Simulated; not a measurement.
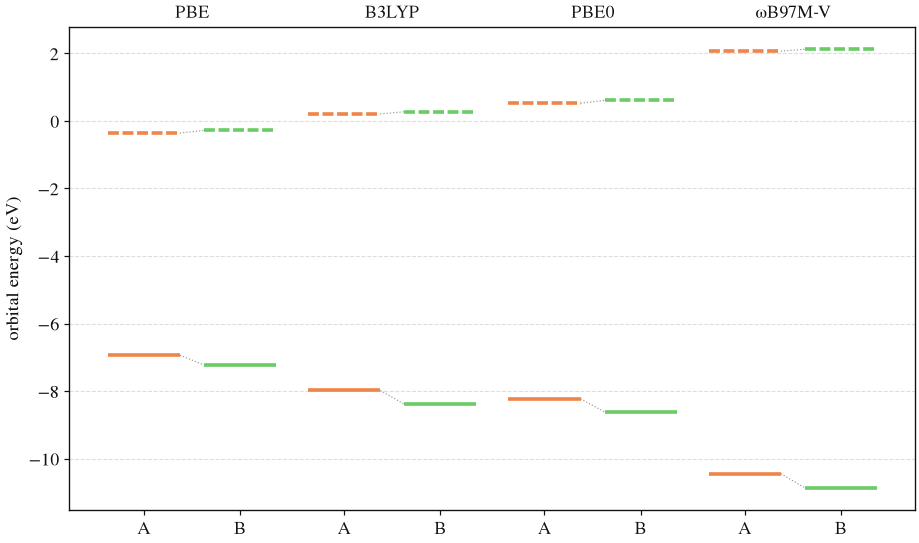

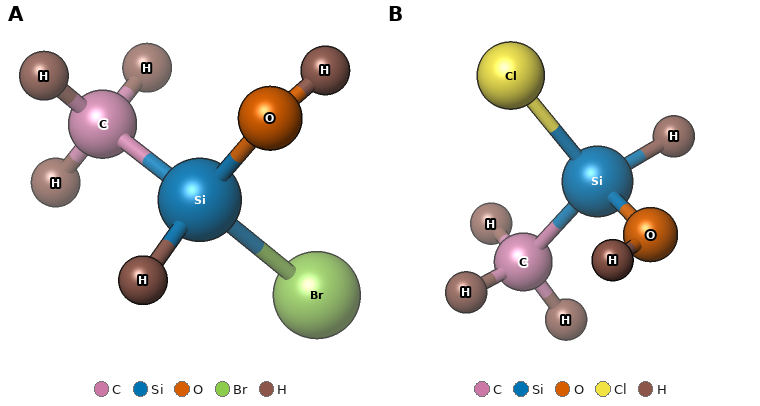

One change: A, CH₅BrOSi (SMILES C[Si@H](O)Br), becomes B, CH₅ClOSi (SMILES C[Si@H](O)Cl). Br on Si is replaced by Cl. HOMO (solid) and LUMO (dashed) computed in def2-TZVPP at PBE0-D4/def2-TZVP geometries, both minima by their frequencies, gas phase. Empty levels above zero depend strongly on the basis.

What does the change do to HOMO and LUMO?

Answer. PBE: the HOMO falls by 0.29 eV, the LUMO rises by 0.08 eV, and the separation goes from 6.58 to 6.95 eV. B3LYP: the HOMO falls by 0.41 eV, the LUMO rises by 0.06 eV, and the separation goes from 8.19 to 8.66 eV. PBE0: the HOMO falls by 0.39 eV, the LUMO rises by 0.09 eV, and the separation goes from 8.75 to 9.22 eV. ωB97M-V: the HOMO falls by 0.41 eV, the LUMO rises by 0.06 eV, and the separation goes from 12.51 to 12.99 eV.

Do the functionals agree on the effect?

Answer. They agree on the direction for both levels; the HOMO shift lies between −0.41 and −0.29 eV and the LUMO shift between 0.06 and 0.09 eV, while the separations themselves differ by up to 6.0 eV between functionals.
